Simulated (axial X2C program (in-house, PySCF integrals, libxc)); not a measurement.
**Relativistic diatomic calculation for RfC⁻**

RfC⁻, single determinant with Ω = 1/2. Level asked for: PBE50, two-component X2C with atomic mean-field Coulomb and Gaunt terms, Rf dyall-acv3z, C dyall-av3z (cores contracted) (axial X2C program (in-house, PySCF integrals, libxc)).

## The input
```
{"zs": [104, 6], "q": -1, "bas": ["dyall-acv3z", "dyall-av3z"], "levels": ["PBE0", "HF", "PBE50"], "cc": true, "r0": 2.07, "thr": -1.0, "nmax": 90, "npts": 10, "nst": 2, "ntry": 6}
```

The line is the task of a batch: nuclear charges, charge, bases, the levels to run, a first guess of the distance and further settings. This report covers PBE50 with spin-orbit coupling. The log is that of the reference distance 1.905 Å.

Hardware: 1 thread of Arm Neoverse V1, 24 GiB of memory available, shared host.

Launched within a batch (the task file carries these settings):
```bash
python <driver script> task.json out
```

## The program's output
```
two-component X2C + atomic mean field  PBE50
basis functions 289  fitting functions 1314  grid points 5077
iter        total energy     max residual
   1     -38675.929937298     4.61e-01
   2     -38675.936697995     4.74e-03
   3     -38675.936547907     6.94e-03
   4     -38675.937308665     8.02e-04
   5     -38675.937337896     1.00e-03
   6     -38675.937358843     5.14e-04
   7     -38675.937371208     3.05e-04
   8     -38675.937377346     1.75e-04
   9     -38675.937379532     9.85e-05
  10     -38675.937380760     4.70e-05
  11     -38675.937381187     3.19e-05
  12     -38675.937381397     1.26e-05
  13     -38675.937381450     8.39e-06
  14     -38675.937381462     5.80e-06
  15     -38675.937381467     3.32e-06
  16     -38675.937381469     1.99e-06
converged
one-electron -52564.57576870  Coulomb 14385.28316264  exact exchange -306.04419231  xc functional -316.38696193  nuclear repulsion 173.33678720  atomic mean-field constant -47.55040836
```

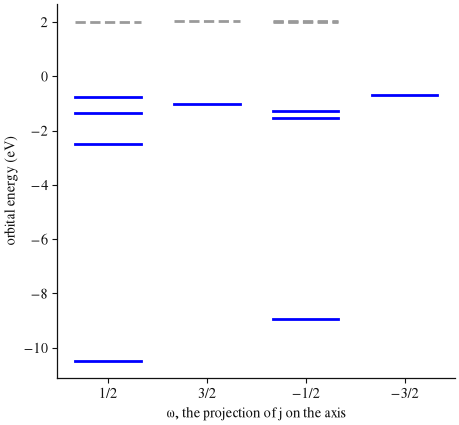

Orbital energies near the frontier at 1.91 Å, filled (solid) and empty (dashed). The highest filled spinor (−3/2; 48 % C p, 46 % Rf d) lies at −0.69 eV, the lowest empty one (−1/2; 95 % Rf p, 2 % Rf d) at 1.98 eV.

## Outcome

```
 quantity                                        value
  outcome  not converged in a step after the SCF shown
wall time                                        9.6 s
```

## Diagnosis

The SCF whose log is shown converged, but a later step did not. The run therefore gave no full result.
